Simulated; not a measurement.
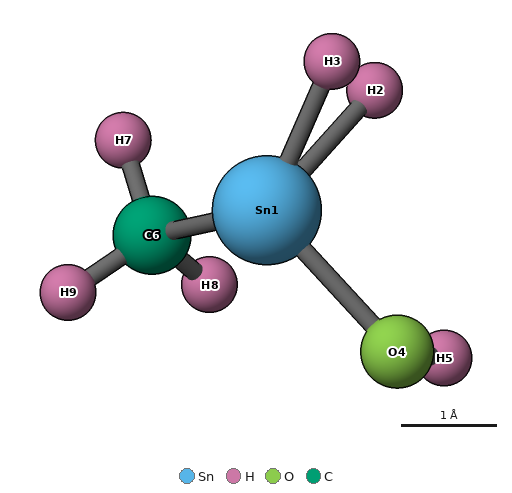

**Figure 1.** The input geometry (ball-and-stick view, seen at a tilt; atoms are numbered from 1 in the order of the input). Sticks mark near contacts.

**CH₆OSn: molecular dynamics (part 1 of 3)**

System: CH₆OSn.
Method: RKS PBE-D4/def2-SVP.

It belongs to a series of runs on one base structure; here: dynamics from the highest image of the converged band. Figures and captions count atoms from 1; the log counts them from 0 in places.

Input:
```yaml
crystal:
  periodic: [false, false, false]
  atoms:
    - { symbol: Sn, position_ang: [0.412862, -0.085414, -0.551882] }
    - { symbol: H, position_ang: [0.038991, -0.007116, 1.391014] }
    - { symbol: H, position_ang: [1.406637, 0.166426, 0.861288] }
    - { symbol: O, position_ang: [-0.602455, 1.595113, -1.076846] }
    - { symbol: H, position_ang: [-1.42521, 1.63231, -0.55141] }
    - { symbol: C, position_ang: [-0.886834, -1.853149, -0.654075] }
    - { symbol: H, position_ang: [-0.538781, -2.579577, 0.10292] }
    - { symbol: H, position_ang: [-1.928977, -1.550034, -0.449356] }
    - { symbol: H, position_ang: [-0.796331, -2.27586, -1.670453] }
basis:
  gaussian: { orbitals: def2-SVP }
hamiltonian:
  xc: pbe
  dispersion: d4
md:
  timestep: 0.5
  n_steps: 200
  ensemble: nve
  temperature: 100.0
  initial_velocities: maxwell_boltzmann
  seed: 8768
```

Launched with:
```bash
dft run input.yaml --threads 2 --pin off --max-ram 3072MiB --backend cpu --events-out ev --progress --plain --runs-dir out
```

Output:
```
Engine: dft, aarch64-unknown-linux-gnu
Functional definition: PBE
  parameter kappa = 0.804
  parameter beta = 0.06672455060314922
  exchange = pbe_x(kappa = kappa, mu = beta*pi^2/3)
  correlation = pbe_c(beta = beta)
940 factors; their error is unknown
mean field evaluation 1: about -8991.7578 eV, gradient 7.6e1 eV
mean field evaluation 2: about -8876.5751 eV, gradient 1.9e2 eV
mean field evaluation 4: about -9003.5571 eV, gradient 1.6e1 eV
mean field evaluation 8: about -9004.4117 eV, gradient 3.2e-1 eV
mean field evaluation 16: about -9004.3897 eV, gradient 2.9e-5 eV
mean field -9004.38973376 eV, -330.9052193212 hartree, gradient 2.9e-5 eV, S^2 0.000000; 0 other end points of the search recorded, 0 dependent functions left out
the calculation of the forces begins
reference -9004.38977154 eV, -330.9052207094 hartree; 21, 21 occupied and 63, 63 virtual orbitals, 940 factors
md step     0: t =     0.00 fs  T =   100.0 K  F+E_penalty+E_count = -9004.53458149 eV  E_kin = 0.090482 eV  conserved = -9004.44409949 eV  (27 SCF iters)
these checks for a lower state are left out or cut short: starts, cluster_reference, orbital_swaps, neighbouring_geometries, increment
940 factors; their error is unknown
mean field -9004.38520136 eV, -330.9050527585 hartree, gradient 1.0e-5 eV, S^2 0.000000; 0 other end points of the search recorded, 0 dependent functions left out
the calculation of the forces begins
reference -9004.38523920 eV, -330.9050541490 hartree; 21, 21 occupied and 63, 63 virtual orbitals, 940 factors
md step     1: t =     0.50 fs  T =    95.4 K  F+E_penalty+E_count = -9004.53027478 eV  E_kin = 0.086297 eV  conserved = -9004.44397737 eV  (30 SCF iters)
[... from here on the SCF iterations and repeated set-up lines of each step are left out, up to the last step ...]
md step     2: t =     1.00 fs  T =    83.3 K  F+E_penalty+E_count = -9004.51910806 eV  E_kin = 0.075397 eV  conserved = -9004.44371149 eV  (31 SCF iters)
md step     3: t =     1.50 fs  T =    68.3 K  F+E_penalty+E_count = -9004.50518124 eV  E_kin = 0.061772 eV  conserved = -9004.44340926 eV  (32 SCF iters)
md step     4: t =     2.00 fs  T =    55.3 K  F+E_penalty+E_count = -9004.49320903 eV  E_kin = 0.050033 eV  conserved = -9004.44317651 eV  (31 SCF iters)
md step     5: t =     2.50 fs  T =    48.4 K  F+E_penalty+E_count = -9004.48684145 eV  E_kin = 0.043753 eV  conserved = -9004.44308849 eV  (32 SCF iters)
md step     6: t =     3.00 fs  T =    48.9 K  F+E_penalty+E_count = -9004.48746087 eV  E_kin = 0.044289 eV  conserved = -9004.44317201 eV  (32 SCF iters)
md step     7: t =     3.50 fs  T =    55.7 K  F+E_penalty+E_count = -9004.49375850 eV  E_kin = 0.050361 eV  conserved = -9004.44339701 eV  (32 SCF iters)
md step     8: t =     4.00 fs  T =    64.7 K  F+E_penalty+E_count = -9004.50222048 eV  E_kin = 0.058538 eV  conserved = -9004.44368225 eV  (32 SCF iters)
md step     9: t =     4.50 fs  T =    71.3 K  F+E_penalty+E_count = -9004.50843074 eV  E_kin = 0.064516 eV  conserved = -9004.44391449 eV  (32 SCF iters)
md step    10: t =     5.00 fs  T =    71.7 K  F+E_penalty+E_count = -9004.50884712 eV  E_kin = 0.064859 eV  conserved = -9004.44398814 eV  (32 SCF iters)
md step    11: t =     5.50 fs  T =    64.7 K  F+E_penalty+E_count = -9004.50242380 eV  E_kin = 0.058568 eV  conserved = -9004.44385610 eV  (32 SCF iters)
md step    12: t =     6.00 fs  T =    52.7 K  F+E_penalty+E_count = -9004.49128808 eV  E_kin = 0.047717 eV  conserved = -9004.44357131 eV  (32 SCF iters)
md step    13: t =     6.50 fs  T =    40.5 K  F+E_penalty+E_count = -9004.47987905 eV  E_kin = 0.036602 eV  conserved = -9004.44327670 eV  (32 SCF iters)
md step    14: t =     7.00 fs  T =    32.7 K  F+E_penalty+E_count = -9004.47275401 eV  E_kin = 0.029629 eV  conserved = -9004.44312455 eV  (32 SCF iters)
md step    15: t =     7.50 fs  T =    32.2 K  F+E_penalty+E_count = -9004.47228525 eV  E_kin = 0.029109 eV  conserved = -9004.44317622 eV  (32 SCF iters)
md step    16: t =     8.00 fs  T =    38.0 K  F+E_penalty+E_count = -9004.47771461 eV  E_kin = 0.034343 eV  conserved = -9004.44337152 eV  (32 SCF iters)
md step    17: t =     8.50 fs  T =    46.9 K  F+E_penalty+E_count = -9004.48602326 eV  E_kin = 0.042433 eV  conserved = -9004.44359052 eV  (29 SCF iters)
md step    18: t =     9.00 fs  T =    55.3 K  F+E_penalty+E_count = -9004.49374034 eV  E_kin = 0.050002 eV  conserved = -9004.44373813 eV  (32 SCF iters)
md step    19: t =     9.50 fs  T =    60.4 K  F+E_penalty+E_count = -9004.49844213 eV  E_kin = 0.054661 eV  conserved = -9004.44378099 eV  (32 SCF iters)
md step    20: t =    10.00 fs  T =    61.5 K  F+E_penalty+E_count = -9004.49934086 eV  E_kin = 0.055607 eV  conserved = -9004.44373345 eV  (32 SCF iters)
md step    21: t =    10.50 fs  T =    59.1 K  F+E_penalty+E_count = -9004.49711210 eV  E_kin = 0.053482 eV  conserved = -9004.44362977 eV  (32 SCF iters)
md step    22: t =    11.00 fs  T =    55.1 K  F+E_penalty+E_count = -9004.49336316 eV  E_kin = 0.049855 eV  conserved = -9004.44350802 eV  (32 SCF iters)
md step    23: t =    11.50 fs  T =    51.5 K  F+E_penalty+E_count = -9004.49001147 eV  E_kin = 0.046606 eV  conserved = -9004.44340525 eV  (32 SCF iters)
md step    24: t =    12.00 fs  T =    50.1 K  F+E_penalty+E_count = -9004.48867251 eV  E_kin = 0.045317 eV  conserved = -9004.44335544 eV  (32 SCF iters)
md step    25: t =    12.50 fs  T =    51.7 K  F+E_penalty+E_count = -9004.49012185 eV  E_kin = 0.046742 eV  conserved = -9004.44337978 eV  (32 SCF iters)
md step    26: t =    13.00 fs  T =    55.8 K  F+E_penalty+E_count = -9004.49398739 eV  E_kin = 0.050516 eV  conserved = -9004.44347105 eV  (31 SCF iters)
md step    27: t =    13.50 fs  T =    61.1 K  F+E_penalty+E_count = -9004.49889903 eV  E_kin = 0.055316 eV  conserved = -9004.44358318 eV  (31 SCF iters)
md step    28: t =    14.00 fs  T =    65.8 K  F+E_penalty+E_count = -9004.50321670 eV  E_kin = 0.059571 eV  conserved = -9004.44364530 eV  (31 SCF iters)
md step    29: t =    14.50 fs  T =    69.1 K  F+E_penalty+E_count = -9004.50609794 eV  E_kin = 0.062493 eV  conserved = -9004.44360447 eV  (31 SCF iters)
md step    30: t =    15.00 fs  T =    71.6 K  F+E_penalty+E_count = -9004.50825028 eV  E_kin = 0.064775 eV  conserved = -9004.44347489 eV  (31 SCF iters)
md step    31: t =    15.50 fs  T =    75.5 K  F+E_penalty+E_count = -9004.51167035 eV  E_kin = 0.068327 eV  conserved = -9004.44334295 eV  (31 SCF iters)
md step    32: t =    16.00 fs  T =    82.9 K  F+E_penalty+E_count = -9004.51834554 eV  E_kin = 0.075044 eV  conserved = -9004.44330172 eV  (31 SCF iters)
md step    33: t =    16.50 fs  T =    94.5 K  F+E_penalty+E_count = -9004.52889408 eV  E_kin = 0.085530 eV  conserved = -9004.44336452 eV  (31 SCF iters)
md step    34: t =    17.00 fs  T =   109.3 K  F+E_penalty+E_count = -9004.54238106 eV  E_kin = 0.098934 eV  conserved = -9004.44344726 eV  (31 SCF iters)
md step    35: t =    17.50 fs  T =   126.1 K  F+E_penalty+E_count = -9004.55755986 eV  E_kin = 0.114120 eV  conserved = -9004.44343960 eV  (30 SCF iters)
md step    36: t =    18.00 fs  T =   145.0 K  F+E_penalty+E_count = -9004.57452285 eV  E_kin = 0.131233 eV  conserved = -9004.44328962 eV  (29 SCF iters)
md step    37: t =    18.50 fs  T =   168.5 K  F+E_penalty+E_count = -9004.59552135 eV  E_kin = 0.152493 eV  conserved = -9004.44302826 eV  (30 SCF iters)
md step    38: t =    19.00 fs  T =   200.9 K  F+E_penalty+E_count = -9004.62455394 eV  E_kin = 0.181819 eV  conserved = -9004.44273444 eV  (30 SCF iters)
md step    39: t =    19.50 fs  T =   247.2 K  F+E_penalty+E_count = -9004.66620288 eV  E_kin = 0.223715 eV  conserved = -9004.44248807 eV  (30 SCF iters)
md step    40: t =    20.00 fs  T =   311.7 K  F+E_penalty+E_count = -9004.72442075 eV  E_kin = 0.282069 eV  conserved = -9004.44235143 eV  (29 SCF iters)
md step    41: t =    20.50 fs  T =   397.0 K  F+E_penalty+E_count = -9004.80159289 eV  E_kin = 0.359207 eV  conserved = -9004.44238625 eV  (29 SCF iters, 3 dispersion substeps)
md step    42: t =    21.00 fs  T =   502.7 K  F+E_penalty+E_count = -9004.89759930 eV  E_kin = 0.454885 eV  conserved = -9004.44271397 eV  (28 SCF iters, 3 dispersion substeps)
md step    43: t =    21.50 fs  T =   624.0 K  F+E_penalty+E_count = -9005.00819126 eV  E_kin = 0.564620 eV  conserved = -9004.44357129 eV  (29 SCF iters, 3 dispersion substeps)
md step    44: t =    22.00 fs  T =   748.4 K  F+E_penalty+E_count = -9005.12244181 eV  E_kin = 0.677122 eV  conserved = -9004.44531941 eV  (28 SCF iters, 3 dispersion substeps)
md step    45: t =    22.50 fs  T =   851.0 K  F+E_penalty+E_count = -9005.21818573 eV  E_kin = 0.769995 eV  conserved = -9004.44819113 eV  (28 SCF iters, 3 dispersion substeps)
md step    46: t =    23.00 fs  T =   894.4 K  F+E_penalty+E_count = -9005.26046779 eV  E_kin = 0.809277 eV  conserved = -9004.45119125 eV  (29 SCF iters, 3 dispersion substeps)
md step    47: t =    23.50 fs  T =   851.0 K  F+E_penalty+E_count = -9005.22064297 eV  E_kin = 0.769996 eV  conserved = -9004.45064687 eV  (28 SCF iters, 3 dispersion substeps)
md step    48: t =    24.00 fs  T =   758.0 K  F+E_penalty+E_count = -9005.12889150 eV  E_kin = 0.685844 eV  conserved = -9004.44304710 eV  (28 SCF iters, 3 dispersion substeps)
md step    49: t =    24.50 fs  T =   743.2 K  F+E_penalty+E_count = -9005.10824928 eV  E_kin = 0.672465 eV  conserved = -9004.43578459 eV  (29 SCF iters, 3 dispersion substeps)
md step    50: t =    25.00 fs  T =   905.5 K  F+E_penalty+E_count = -9005.26021301 eV  E_kin = 0.819324 eV  conserved = -9004.44088910 eV  (28 SCF iters, 3 dispersion substeps)
md step    51: t =    25.50 fs  T =  1173.7 K  F+E_penalty+E_count = -9005.51277839 eV  E_kin = 1.062029 eV  conserved = -9004.45074929 eV  (28 SCF iters, 3 dispersion substeps)
md step    52: t =    26.00 fs  T =  1395.3 K  F+E_penalty+E_count = -9005.71653351 eV  E_kin = 1.262533 eV  conserved = -9004.45400087 eV  (28 SCF iters, 3 dispersion substeps)
md step    53: t =    26.50 fs  T =  1495.5 K  F+E_penalty+E_count = -9005.80495095 eV  E_kin = 1.353184 eV  conserved = -9004.45176679 eV  (30 SCF iters, 3 dispersion substeps)
md step    54: t =    27.00 fs  T =  1493.0 K  F+E_penalty+E_count = -9005.79937941 eV  E_kin = 1.350901 eV  conserved = -9004.44847811 eV  (30 SCF iters, 3 dispersion substeps)
md step    55: t =    27.50 fs  T =  1429.4 K  F+E_penalty+E_count = -9005.73884222 eV  E_kin = 1.293309 eV  conserved = -9004.44553313 eV  (30 SCF iters, 3 dispersion substeps)
md step    56: t =    28.00 fs  T =  1347.3 K  F+E_penalty+E_count = -9005.66268321 eV  E_kin = 1.219096 eV  conserved = -9004.44358683 eV  (29 SCF iters, 3 dispersion substeps)
md step    57: t =    28.50 fs  T =  1280.4 K  F+E_penalty+E_count = -9005.60072144 eV  E_kin = 1.158557 eV  conserved = -9004.44216398 eV  (27 SCF iters, 3 dispersion substeps)
md step    58: t =    29.00 fs  T =  1253.7 K  F+E_penalty+E_count = -9005.57567633 eV  E_kin = 1.134355 eV  conserved = -9004.44132111 eV  (29 SCF iters, 3 dispersion substeps)
md step    59: t =    29.50 fs  T =  1283.3 K  F+E_penalty+E_count = -9005.60223506 eV  E_kin = 1.161199 eV  conserved = -9004.44103649 eV  (28 SCF iters, 3 dispersion substeps)
md step    60: t =    30.00 fs  T =  1374.4 K  F+E_penalty+E_count = -9005.68503394 eV  E_kin = 1.243558 eV  conserved = -9004.44147603 eV  (29 SCF iters, 3 dispersion substeps)
md step    61: t =    30.50 fs  T =  1518.1 K  F+E_penalty+E_count = -9005.81670579 eV  E_kin = 1.373649 eV  conserved = -9004.44305682 eV  (29 SCF iters, 3 dispersion substeps)
md step    62: t =    31.00 fs  T =  1682.9 K  F+E_penalty+E_count = -9005.96935191 eV  E_kin = 1.522731 eV  conserved = -9004.44662082 eV  (29 SCF iters, 3 dispersion substeps)
md step    63: t =    31.50 fs  T =  1808.9 K  F+E_penalty+E_count = -9006.08757261 eV  E_kin = 1.636707 eV  conserved = -9004.45086516 eV  (29 SCF iters, 3 dispersion substeps)
md step    64: t =    32.00 fs  T =  1846.2 K  F+E_penalty+E_count = -9006.12685444 eV  E_kin = 1.670509 eV  conserved = -9004.45634544 eV  (28 SCF iters, 3 dispersion substeps)
md step    65: t =    32.50 fs  T =  1724.9 K  F+E_penalty+E_count = -9006.01634755 eV  E_kin = 1.560727 eV  conserved = -9004.45562091 eV  (29 SCF iters, 3 dispersion substeps)
md step    66: t =    33.00 fs  T =  1497.0 K  F+E_penalty+E_count = -9005.79675107 eV  E_kin = 1.354519 eV  conserved = -9004.44223179 eV  (29 SCF iters, 3 dispersion substeps)
md step    67: t =    33.50 fs  T =  1377.4 K  F+E_penalty+E_count = -9005.67779945 eV  E_kin = 1.246329 eV  conserved = -9004.43147068 eV  (29 SCF iters, 3 dispersion substeps)
md step    68: t =    34.00 fs  T =  1506.9 K  F+E_penalty+E_count = -9005.80615322 eV  E_kin = 1.363449 eV  conserved = -9004.44270446 eV  (29 SCF iters, 3 dispersion substeps)
md step    69: t =    34.50 fs  T =  1738.5 K  F+E_penalty+E_count = -9006.02849630 eV  E_kin = 1.572999 eV  conserved = -9004.45549742 eV  (27 SCF iters, 3 dispersion substeps)
md step    70: t =    35.00 fs  T =  1863.8 K  F+E_penalty+E_count = -9006.14227109 eV  E_kin = 1.686384 eV  conserved = -9004.45588672 eV  (27 SCF iters, 3 dispersion substeps)
md step    71: t =    35.50 fs  T =  1836.9 K  F+E_penalty+E_count = -9006.11272316 eV  E_kin = 1.662103 eV  conserved = -9004.45061989 eV  (27 SCF iters, 3 dispersion substeps)
md step    72: t =    36.00 fs  T =  1724.6 K  F+E_penalty+E_count = -9006.00702157 eV  E_kin = 1.560478 eV  conserved = -9004.44654315 eV  (27 SCF iters, 3 dispersion substeps)
md step    73: t =    36.50 fs  T =  1577.2 K  F+E_penalty+E_count = -9005.87019134 eV  E_kin = 1.427041 eV  conserved = -9004.44315025 eV  (29 SCF iters, 3 dispersion substeps)
md step    74: t =    37.00 fs  T =  1455.3 K  F+E_penalty+E_count = -9005.75823831 eV  E_kin = 1.316798 eV  conserved = -9004.44144064 eV  (30 SCF iters, 3 dispersion substeps)
md step    75: t =    37.50 fs  T =  1392.7 K  F+E_penalty+E_count = -9005.70080085 eV  E_kin = 1.260120 eV  conserved = -9004.44068041 eV  (29 SCF iters, 3 dispersion substeps)
md step    76: t =    38.00 fs  T =  1403.4 K  F+E_penalty+E_count = -9005.71045542 eV  E_kin = 1.269804 eV  conserved = -9004.44065168 eV  (27 SCF iters, 3 dispersion substeps)
md step    77: t =    38.50 fs  T =  1487.6 K  F+E_penalty+E_count = -9005.78752829 eV  E_kin = 1.346029 eV  conserved = -9004.44149933 eV  (29 SCF iters, 3 dispersion substeps)
md step    78: t =    39.00 fs  T =  1629.0 K  F+E_penalty+E_count = -9005.91771664 eV  E_kin = 1.473962 eV  conserved = -9004.44375498 eV  (28 SCF iters, 3 dispersion substeps)
md step    79: t =    39.50 fs  T =  1781.7 K  F+E_penalty+E_count = -9006.06008064 eV  E_kin = 1.612133 eV  conserved = -9004.44794730 eV  (29 SCF iters, 3 dispersion substeps)
md step    80: t =    40.00 fs  T =  1886.0 K  F+E_penalty+E_count = -9006.16013618 eV  E_kin = 1.706522 eV  conserved = -9004.45361428 eV  (28 SCF iters, 3 dispersion substeps)
md step    81: t =    40.50 fs  T =  1866.1 K  F+E_penalty+E_count = -9006.14643737 eV  E_kin = 1.688498 eV  conserved = -9004.45793898 eV  (27 SCF iters, 3 dispersion substeps)
md step    82: t =    41.00 fs  T =  1683.8 K  F+E_penalty+E_count = -9005.97526633 eV  E_kin = 1.523513 eV  conserved = -9004.45175305 eV  (27 SCF iters, 3 dispersion substeps)
md step    83: t =    41.50 fs  T =  1473.7 K  F+E_penalty+E_count = -9005.76850307 eV  E_kin = 1.333453 eV  conserved = -9004.43505027 eV  (27 SCF iters, 3 dispersion substeps)
md step    84: t =    42.00 fs  T =  1472.4 K  F+E_penalty+E_count = -9005.76646218 eV  E_kin = 1.332274 eV  conserved = -9004.43418778 eV  (29 SCF iters, 3 dispersion substeps)
md step    85: t =    42.50 fs  T =  1690.8 K  F+E_penalty+E_count = -9005.98059743 eV  E_kin = 1.529872 eV  conserved = -9004.45072548 eV  (27 SCF iters, 3 dispersion substeps)
md step    86: t =    43.00 fs  T =  1897.4 K  F+E_penalty+E_count = -9006.17469412 eV  E_kin = 1.716849 eV  conserved = -9004.45784551 eV  (27 SCF iters, 3 dispersion substeps)
md step    87: t =    43.50 fs  T =  1944.9 K  F+E_penalty+E_count = -9006.21392669 eV  E_kin = 1.759825 eV  conserved = -9004.45410138 eV  (27 SCF iters, 3 dispersion substeps)
md step    88: t =    44.00 fs  T =  1859.0 K  F+E_penalty+E_count = -9006.13062180 eV  E_kin = 1.682104 eV  conserved = -9004.44851744 eV  (27 SCF iters, 3 dispersion substeps)
md step    89: t =    44.50 fs  T =  1714.8 K  F+E_penalty+E_count = -9005.99600092 eV  E_kin = 1.551611 eV  conserved = -9004.44438955 eV  (28 SCF iters, 3 dispersion substeps)
md step    90: t =    45.00 fs  T =  1572.9 K  F+E_penalty+E_count = -9005.86513043 eV  E_kin = 1.423152 eV  conserved = -9004.44197821 eV  (28 SCF iters, 3 dispersion substeps)
```

Run time: the PBE-D4/def2-SVP dynamics run behind this (9 atoms in its input) needed 3.1 min of wall time on 2 threads of Arm Neoverse V2, with a peak memory of 0.11 GiB. The host was shared, and the program was a development build.
